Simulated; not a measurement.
# Simulated STM of Fe monolayer on Ag(111), started antiferromagnetic, part 2 of 3

Aim: Tersoff-Hamann images and vacuum spectra of Fe monolayer on Ag(111), started antiferromagnetic.

Plane-wave DFT, PBE, built-in PAW (the session's first sound run).

So far, work function, upper face (eV): step 2 (relaxing the slab) 4.42.

In doubt: warnings of the run leave room for a lower electronic state, so energies may not be the lowest and differences between runs may mislead.

## 3. Band densities for the images

This step: plane-wave DFT, PBE, built-in PAW; Tersoff-Hamann images.

In the Tersoff-Hamann model the current follows the density of the states between the Fermi level and the bias, at the tip's place. That density is a faint tail, so the mesh is dense, empty bands are added and converged tightly, and narrow windows give the spectrum.

Input file input.yaml:

```yaml
crystal:
  lattice:
    - [5.7841334701, 0.0, 0.0]
    - [1.4460333675, 2.504603262, 0.0]
    - [0.0, 0.0, 26.3184253813]
  atoms:
    - { symbol: Ag, position: [0.33333333, 0.66666667, 0.3229676501] }
    - { symbol: Ag, position: [0.83333333, 0.66666667, 0.3229676501] }
    - { symbol: Ag, position: [0.0, 0.0, 0.4126904419] }
    - { symbol: Ag, position: [0.5, 0.0, 0.4126904419] }
    - { symbol: Ag, position: [0.1656219178, 0.335622731, 0.50459947] }
    - { symbol: Ag, position: [0.6656219216, 0.3356227285, 0.504599472] }
    - { symbol: Ag, position: [0.3299941414, 0.6721328528, 0.5969232757] }
    - { symbol: Ag, position: [0.8299941454, 0.6721328452, 0.5969232806] }
    - { symbol: Fe, position: [-0.0174030398, 0.0200468517, 0.681006293], spin: 3.0 }
    - { symbol: Fe, position: [0.4825969369, 0.0200469025, 0.6810063088], spin: -3.0 }
magnetization:
  spin_polarized: true
kpoints:
  mp_grid: { grid: [12, 24, 1] }
hamiltonian:
  xc: pbe
scf:
  occupations: { method: fermi_dirac, width: 0.05 }
  convergence: { dr2_threshold: 1.0e-09 }
  n_extra_bands: 22
efield:
  axis: 3
  dipole_correction: true
  ramp_position: 0.97
  ramp_width: 0.06
output:
  band_densities:
    - { e_range: [-0.05, 0] }
    - { e_range: [-0.4, 0] }
    - { e_range: [-1.2, 0] }
    - { e_range: [0, 0.05] }
    - { e_range: [0, 0.4] }
    - { e_range: [0, 1.2] }
    - { e_range: [-2.0, -1.8] }
    - { e_range: [-1.8, -1.6] }
    - { e_range: [-1.6, -1.4] }
    - { e_range: [-1.4, -1.2] }
    - { e_range: [-1.2, -1.0] }
    - { e_range: [-1.0, -0.8] }
    - { e_range: [-0.8, -0.6] }
    - { e_range: [-0.6, -0.4] }
    - { e_range: [-0.4, -0.2] }
    - { e_range: [-0.2, 0.0] }
    - { e_range: [0.0, 0.2] }
    - { e_range: [0.2, 0.4] }
    - { e_range: [0.4, 0.6] }
    - { e_range: [0.6, 0.8] }
    - { e_range: [0.8, 1.0] }
    - { e_range: [1.0, 1.2] }
    - { e_range: [1.2, 1.4] }
    - { e_range: [1.4, 1.6] }
    - { e_range: [1.6, 1.8] }
    - { e_range: [1.8, 2.0] }
  band_residual_tolerance: 0.0001
  dos: { projected: true, e_range: [-5, 4] }
  write_potential: true
  write_density: true
  volumetric_format: npy
```

Launch:

```bash
$ dft run input.yaml --threads 4 --pin off --max-ram 12288MiB --backend cpu --events-out ev --progress --plain --runs-dir out
```

Numbers of over 12 decimals in the logs are rounded to 6 here.

The log of the run:

```text
[...]
Crystal: 10 atoms, lattice volume = 381.274 Å³
Basis set: ecut = 420 eV, 7467 PW (Γ)
Bands: 114, of which v1, the nominal top of the filled ones, is band 92 counted from 1 (91 counted from 0)
Symmetry: 1 space group operations
k-points: 146 of 288 (time reversal used)
[...]
Starting moments: Σ|m| = 6 μB on 2 of 10 sites
[...]
SCF iter   1: F=—  HF=-69682.481798 eV  |F-HF|=—  |Δ(HF+E_count)|=         —  Δρ=2.59e-2 (↑2.59e-2 ↓2.59e-2)  dr2=3.92e1  dr2_m=1.05e-1  M=-0.000 μB ∫|m|=6.008 μB  β_m=0.30  ethr=3.10e-3  p=0.000 e·Å  D=6.06e-7 V/Å  ΔV_dip=-0.00 eV  dr2_dipole=1.49e1  V_vac-E_F(+/−)=5.14/5.14 eV  ⟨swp⟩=6.3  Hψ=130834  notcnv=0  defer=1639
[...]
SCF iter  23: F=-69681.089044 eV  HF=-69681.089044 eV  |F-HF|=4.66e-10  |Δ(HF+E_count)|=   1.14e-9  Δρ=3.88e-7 (↑3.87e-7 ↓3.88e-7)  dr2=9.63e-10  dr2_m=1.69e-10  M=-0.000 μB ∫|m|=6.635 μB  ethr=1.00e-12  p=0.004 e·Å  D=1.74e-3 V/Å  ΔV_dip=-0.05 eV  dr2_dipole=2.70e-12  V_vac-E_F(+/−)=4.40/4.45 eV  ⟨swp⟩=16.3  Hψ=166030  notcnv=0
SCF 1 converged in 23 iterations: F = -69681.089044 eV  dr2 = 9.63e-10
[...]
SCF converged after 23 iterations
Magnetization: -0.0000 μB (92.0000 up, 92.0000 down)
Absolute magnetization: 6.6401 μB (∫|ρ↑−ρ↓|, with the PAW one-centre terms)
[...]
Per-site moments (μB) at R_I (Å): [(0.000568604, 1.192978), (-0.000568602, 1.192978), (0.00222714, 1.192978), (-0.00222714, 1.192978), (0.0017171, 1.192978), (-0.0017171, 1.192978), (-0.011130, 1.134795), (0.011130, 1.134795), (3.066948, 1.134795), (-3.066948, 1.134795)]
Free energy (F): -69681.089044 eV
[...]
Internal energy: -69681.020879 eV  (E = F + TS)
E sigma→0 (E₀):  -69681.054961 eV
Entropy (-TS):   -0.068165 eV (-6.817 meV/atom)
Fermi energy:    4.873814 eV
Dipole field:    D = 0.001739 V/Å  (p = 0.003663 e·Å, saw-weighted, corrected)
Work function:   Φ+ = 4.4018 eV   Φ− = 4.4475 eV
[...]
--- Band table (eV; the first three rows and the last of 292) ---
  k-point 0 ↑: bands = [... 88 lower, 2.8175, 3.9314, 4.1827, 4.5870, 4.8690, 5.0300, 5.2290, 5.5636, ... 18 higher]
  k-point 1 ↑: bands = [... 88 lower, 2.7928, 3.9750, 4.1828, 4.5827, 4.9022, 5.0607, 5.1801, 5.4509, ... 18 higher]
  k-point 2 ↑: bands = [... 88 lower, 2.7332, 4.0550, 4.2102, 4.5792, 4.9296, 5.0480, 5.1683, 5.3540, ... 18 higher]
  k-point 145 ↓: bands = [... 88 lower, 4.5074, 4.6256, 4.9418, 5.0698, 5.3611, 5.7964, 5.8762, 6.6907, ... 18 higher]
--- Band densities, each state counted as filled ---
  window                                       electrons  max residual (eV)  cut levels
  e_range: [-0.05, 0]                0.288194 + 0.288194             2.3e-6           0
  e_range: [-0.4, 0]                 1.520833 + 1.520833             2.4e-6           0
  e_range: [-1.2, 0]                 3.340278 + 3.340278             2.7e-6           0
  e_range: [0, 0.05]                 0.159722 + 0.159722             2.1e-6           0
  e_range: [0, 0.4]                  1.621528 + 1.621528             4.1e-6           0
  e_range: [0, 1.2]                  4.354167 + 4.354167             4.8e-5           0
  e_range: [-2, -1.8]                0.319444 + 0.319444             2.7e-6           0
  e_range: [-1.8, -1.6]              0.263889 + 0.263889             2.7e-6           0
  e_range: [-1.6, -1.4]              0.243056 + 0.243056             2.7e-6           0
  e_range: [-1.4, -1.2]              0.319444 + 0.319444             2.5e-6           0
  e_range: [-1.2, -1]                0.253472 + 0.253472             2.5e-6           0
  e_range: [-1, -0.8]                0.444444 + 0.444444             2.7e-6           0
  e_range: [-0.8, -0.6]              0.534722 + 0.534722             2.7e-6           0
  e_range: [-0.6, -0.4]              0.586806 + 0.586806             2.6e-6           0
  e_range: [-0.4, -0.2]              0.750000 + 0.750000             2.4e-6           0
  e_range: [-0.2, 0]                 0.770833 + 0.770833             2.3e-6           0
  e_range: [0, 0.2]                  0.777778 + 0.777778             4.0e-6           0
  e_range: [0.2, 0.4]                0.843750 + 0.843750             4.1e-6           0
  e_range: [0.4, 0.6]                1.104167 + 1.104167             2.7e-5           0
  e_range: [0.6, 0.8]                0.798611 + 0.798611             4.6e-5           0
  e_range: [0.8, 1]                  0.559028 + 0.559028             4.2e-5           0
  e_range: [1, 1.2]                  0.270833 + 0.270833             4.8e-5           0
  e_range: [1.2, 1.4]                0.482639 + 0.482639             4.4e-5           0
  e_range: [1.4, 1.6]                0.347222 + 0.347222             3.0e-5           0
  e_range: [1.6, 1.8]                0.295139 + 0.295139             3.0e-5           0
  e_range: [1.8, 2]                  0.461806 + 0.461806             2.4e-5           0
```

Wall time 19 min (4 threads of Arm Neoverse V1, shared host); peak memory 11 GiB; 75 min of CPU time.

Reading the cycles: dr2 is the Hartree energy of the density residual (eV), the measure of convergence; HF is the Harris–Foulkes estimate of the energy, which meets the free energy F at convergence.

Numbers from this step:

| Item | Value |
| --- | --- |
| energy at zero smearing | -69681.0550 eV |
| work function, upper face | 4.402 eV |
| work function, lower face | 4.447 eV |
| dipole along the normal | 0.003663 e·Å |
| decay constant at -0.05 V | 1.119 Å⁻¹ |
| decay constant at -0.4 V | 1.156 Å⁻¹ |
| decay constant at -1.2 V | 1.174 Å⁻¹ |
| decay constant at +0.05 V | 1.082 Å⁻¹ |
| decay constant at +0.4 V | 1.047 Å⁻¹ |
| decay constant at +1.2 V | 1.003 Å⁻¹ |
| step between the vacuum levels | -0.04572 eV |

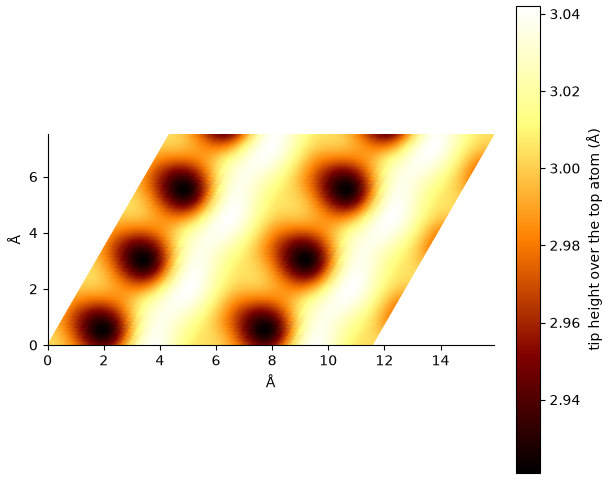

Tip height over the top atom over a1 and a2. Constant current at the density 2.372e-05 e/Å^3, sample bias +0.05 V, tip polarisation 0.4 along the up spin. The cell is repeated, with its origin at the lower left corner.

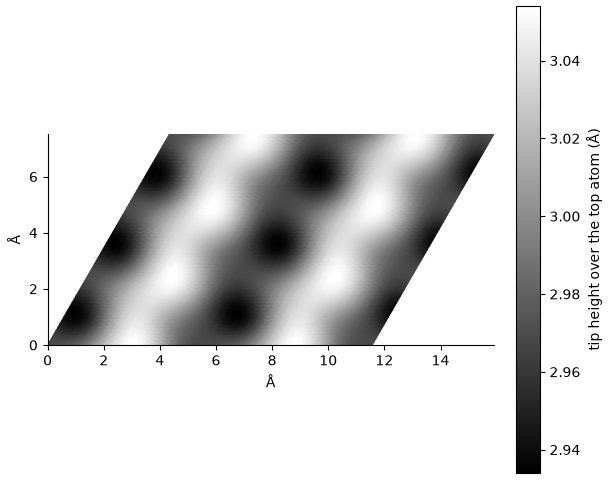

Tip height over the top atom over a1 and a2. Constant current at the density 3.497e-04 e/Å^3, sample bias +0.4 V, tip polarisation 0.4 along the up spin. The cell is repeated, with its origin at the lower left corner.

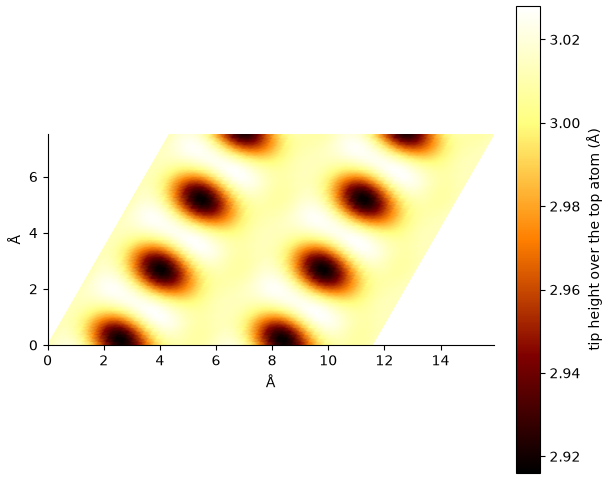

Tip height over the top atom over a1 and a2. Constant current at the density 1.943e-04 e/Å^3, sample bias -0.4 V, tip polarisation 0.4 along the up spin. The cell is repeated, with its origin at the lower left corner.

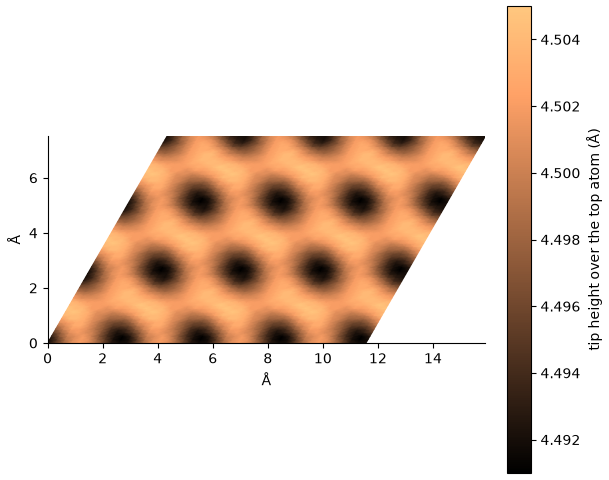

Tip height over the top atom over a1 and a2. Constant current at the density 6.176e-06 e/Å^3, sample bias -0.4 V. The cell is repeated, with its origin at the lower left corner.

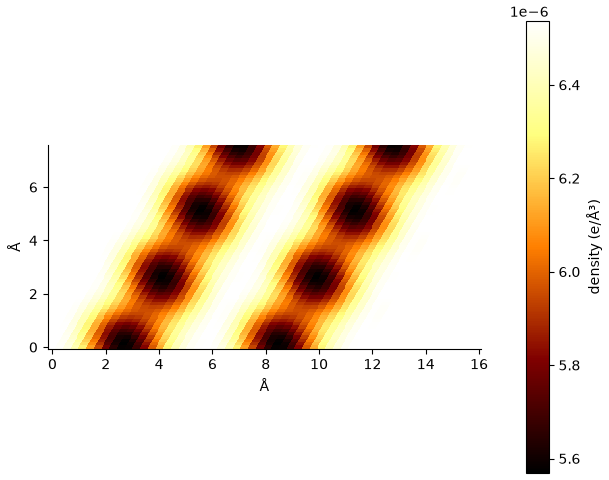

Density over a1 and a2. Constant height 4.5 Å over the top atom, sample bias -0.4 V, tip polarisation 0.4 along the up spin. The cell is repeated, with its origin at the lower left corner.

Table of local density of states 4 A over the top atom by energy, zero at the Fermi level; values in e/(Å³ eV):

```tsv
energy (eV)	mean over the cell	over the first top atom	over the second top atom	over Fe (atom 9)	over Ag (atom 7)
-1.90	1.4e-5	1.4e-5	1.4e-5	1.4e-5	1.4e-5
-1.70	8.5e-6	8.6e-6	8.6e-6	8.6e-6	8.4e-6
-1.50	1.3e-5	1.3e-5	1.3e-5	1.3e-5	1.3e-5
-1.30	2.0e-5	2.1e-5	2.1e-5	2.1e-5	2.0e-5
-1.10	1.2e-5	1.3e-5	1.3e-5	1.3e-5	1.2e-5
-0.90	4.1e-5	4.2e-5	4.2e-5	4.2e-5	4.1e-5
-0.70	5.7e-5	5.8e-5	5.8e-5	5.8e-5	5.7e-5
-0.50	5.1e-5	5.1e-5	5.1e-5	5.1e-5	5.1e-5
-0.30	5.0e-5	4.9e-5	4.9e-5	4.9e-5	5.1e-5
-0.10	4.9e-5	4.7e-5	4.7e-5	4.7e-5	5.0e-5
-0.03	7.5e-5	7.4e-5	7.4e-5	7.4e-5	7.6e-5
0.03	5.6e-5	5.6e-5	5.6e-5	5.6e-5	5.7e-5
0.10	1.1e-4	1.1e-4	1.1e-4	1.1e-4	1.1e-4
0.30	1.1e-4	1.1e-4	1.1e-4	1.1e-4	1.1e-4
0.50	1.2e-4	1.2e-4	1.2e-4	1.2e-4	1.2e-4
0.70	7.0e-5	7.0e-5	7.0e-5	7.0e-5	7.0e-5
0.90	1.2e-4	1.2e-4	1.2e-4	1.2e-4	1.2e-4
1.10	1.8e-4	1.8e-4	1.8e-4	1.8e-4	1.7e-4
1.30	1.2e-4	1.2e-4	1.2e-4	1.2e-4	1.2e-4
1.50	2.0e-4	2.0e-4	2.0e-4	2.0e-4	2.0e-4
1.70	1.1e-4	1.1e-4	1.1e-4	1.1e-4	1.1e-4
1.90	3.8e-4	3.9e-4	3.9e-4	3.9e-4	3.8e-4
```

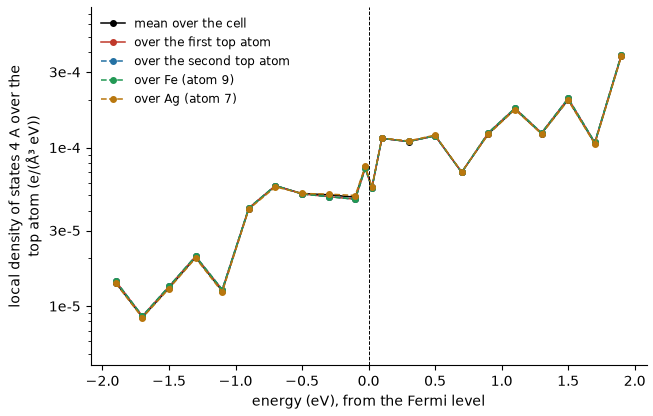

Local density of states 4 A over the top atom, plotted against energy.

Spin polarisation of the vacuum states at 4 A against energy, zero at the Fermi level:

```tsv
energy (eV)	mean over the cell	over the first top atom	over the second top atom	over Fe (atom 9)	over Ag (atom 7)
-1.90	-1.9e-7	0.285	-0.285	0.285	-0.170
-1.70	-3.4e-7	0.332	-0.332	0.332	-0.305
-1.50	-2.0e-7	0.449	-0.449	0.449	-0.206
-1.30	-2.3e-7	0.413	-0.413	0.413	-0.257
-1.10	-2.8e-7	0.542	-0.542	0.542	-0.343
-0.90	-2.8e-7	0.377	-0.377	0.377	-0.212
-0.70	-5.2e-7	0.399	-0.399	0.399	-0.188
-0.50	-3.7e-7	0.375	-0.375	0.375	-0.103
-0.30	-1.7e-7	0.265	-0.265	0.265	-0.0779
-0.10	1.8e-7	0.156	-0.156	0.156	-0.00270
-0.03	3.8e-7	0.185	-0.185	0.185	-0.150
0.03	2.4e-7	0.0860	-0.0860	0.0860	-0.119
0.10	5.0e-7	-0.0235	0.0235	-0.0235	-0.0787
0.30	4.8e-7	-0.205	0.205	-0.205	0.216
0.50	-2.7e-7	-0.393	0.393	-0.393	0.447
0.70	9.8e-10	-0.100	0.100	-0.100	-0.0174
0.90	-1.9e-7	-0.132	0.132	-0.132	0.0900
1.10	-2.7e-7	-0.0450	0.0450	-0.0450	0.0249
1.30	3.2e-8	-0.170	0.170	-0.170	0.105
1.50	-2.0e-8	-0.0592	0.0592	-0.0592	-0.00464
1.70	2.5e-7	0.00375	-0.00375	0.00375	-0.00107
1.90	-2.5e-8	-0.0846	0.0846	-0.0846	0.0150
```

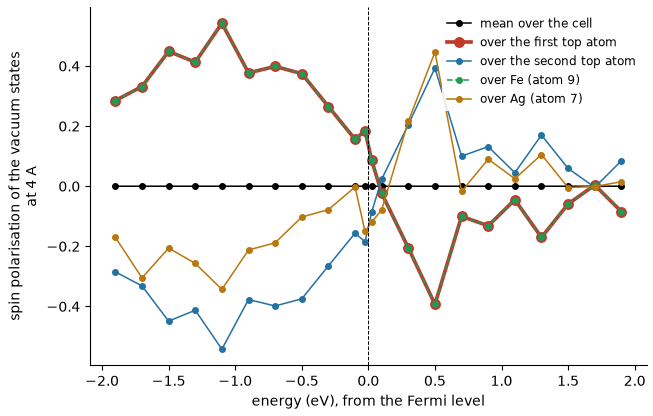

Spin polarisation of the vacuum states at 4 A, plotted against energy.

States from -0.05 to 0 eV. Planar mean of the window's density against height over the top atom:

```tsv
height over the top atom (Å)	planar mean of the window's density (e/Å³)
1.50	8.4e-4
1.75	5.0e-4
2.00	3.0e-4
2.25	1.7e-4
2.50	1.0e-4
2.75	5.9e-5
3.00	3.4e-5
3.25	2.0e-5
3.50	1.1e-5
3.75	6.6e-6
4.00	3.8e-6
4.25	2.1e-6
4.50	1.2e-6
4.75	6.9e-7
5.00	3.9e-7
5.25	2.2e-7
5.50	1.2e-7
5.75	7.0e-8
6.00	3.9e-8
6.25	2.2e-8
6.50	1.3e-8
6.75	7.1e-9
```

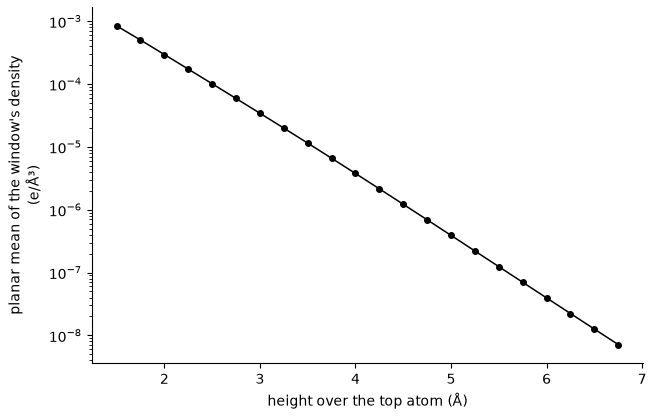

Planar mean of the window's density against height over the top atom.

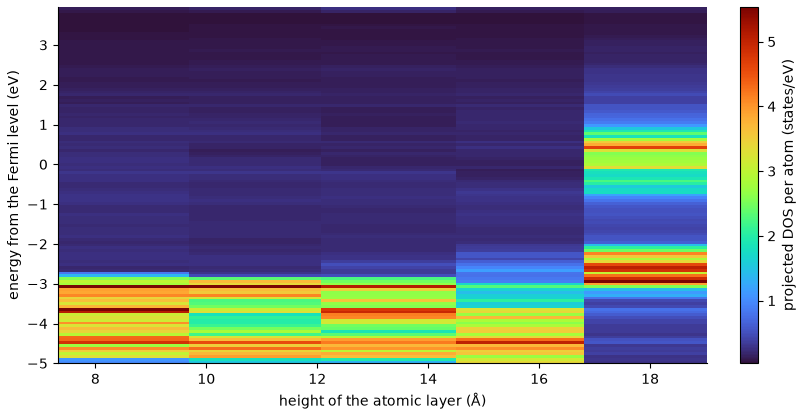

Projected DOS per atom over height of the atomic layer and energy from the Fermi level. Layers: Ag2 Ag2 Ag2 Ag2 Fe2 from below.

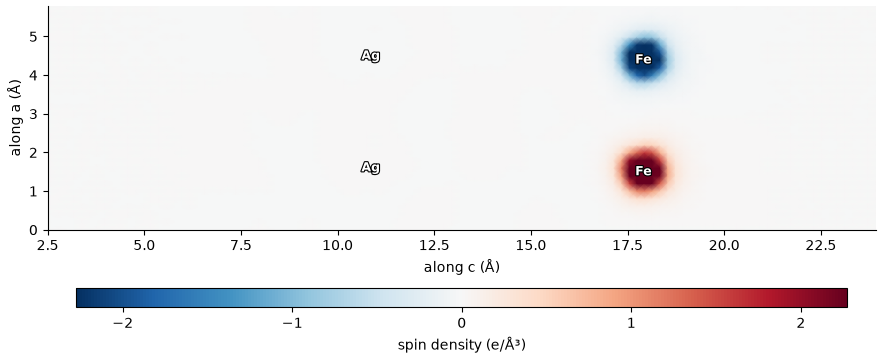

Spin density in the ca plane at fractional y = 0.000, with atoms of Ag and Fe within 0.2 Å of it. The map starts off the cell's origin, so that atoms lie inside it. The far vacuum is left out of the map.

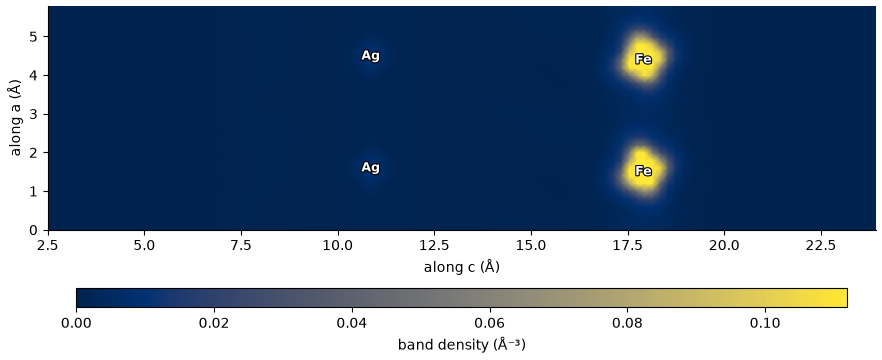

Band density in the ca plane at fractional y = 0.000, with atoms of Ag and Fe within 0.2 Å of it. The map starts off the cell's origin, so that atoms lie inside it. The far vacuum is left out of the map.

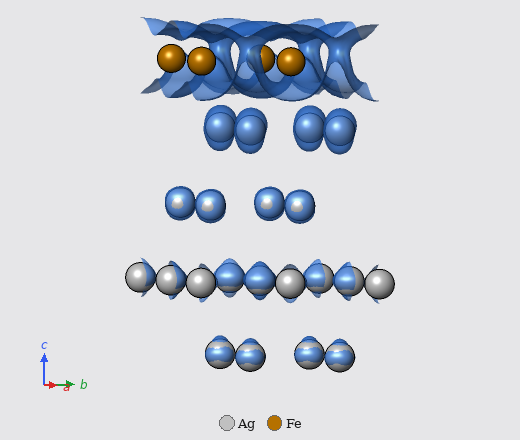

Surface of band density = 0.0028 Å⁻³, which holds about 70 % of the integral of its size. 1×2×1 cells are drawn.

(Continued in part 3 of 3.)

[Logs are printed without paths, hosts, clocks, repeated set-up lines and the standing remarks that a program may print on its own settings, such as how far it seeks lower states.]

[Hosts, paths, dates, database ids (printed as entryN), source tags and the programs' standing remarks are cut or masked in the printed files.]
